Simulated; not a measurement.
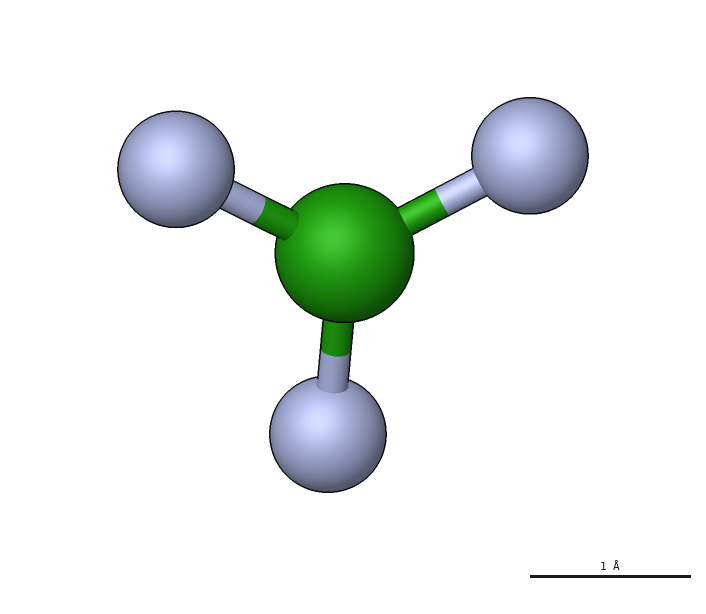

A ball-and-stick model of a molecule. Every bond is drawn as one stick, whatever its order. Colours: boron green, fluorine light blue.

Computed geometry: PBE0-D4/def2-TZVP optimisation.

Describe the molecule.

It has 4 atoms: 1 boron and 3 fluorine (BF3). The point group is D3h. All atoms lie on one plane. Coordination: 1 B trigonal planar.

More results for the same structure follow; atom numbers are the same in all pictures, views and colours differ.

**Vibrations**

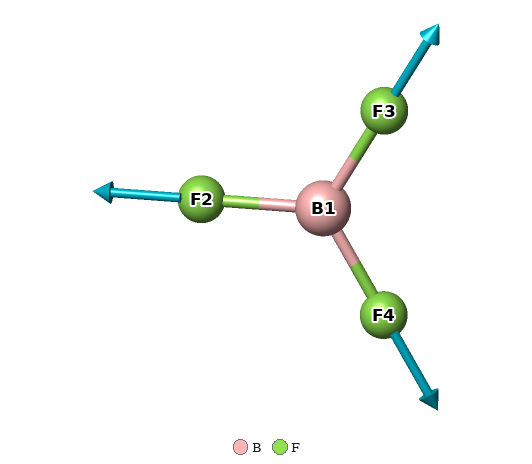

The arrows show one normal mode. Harmonic vibrations computed with RKS PBE0-D4/def2-TZVP at a stationary point of the same level.

Question: Describe the motion.

Answer: Mostly in-phase stretching of 3 B–F bonds.

Question: At what wavenumber does it lie?

Answer: 897 cm⁻¹; it is mode 4 of 6 counted from the lowest.

**Electronic properties**

Level of theory: RKS PBE0-D4/def2-TZVPP.

Question: Give the HOMO–LUMO gap at this level.

Answer: 12.68 eV.

Question: What is the HOMO energy (Kohn–Sham orbital)?

Answer: −12.22 eV.

**Charges**

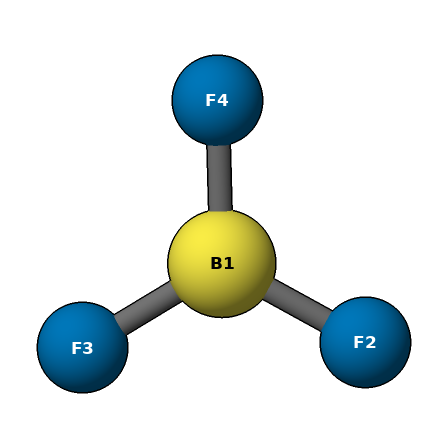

The questions are on Mulliken charges. Method: RKS PBE0-D4/def2-TZVP.

List the Mulliken charges.

```tsv
atom	value (e)
B1	0.65
F2	−0.22
F3	−0.22
F4	−0.22
```

Mulliken values depend strongly on the basis set and can even reverse the polarity of a bond.

Wall-clock times with 4 atoms in the input: PBE0-D4/def2-TZVPP, 0.4 s; PBE0-D4/def2-TZVP relaxation, 2.5 s; PBE0-D4/def2-TZVP vibrational analysis, 6 s. They ran on 4 threads of Arm Neoverse V2. Launch command: `dft run in.yaml --threads 4 --pin off --events-out ev --progress --plain --max-ram 9574MiB`. This isn't a like-for-like benchmark. The hosts were shared with other jobs. The program was a development build.
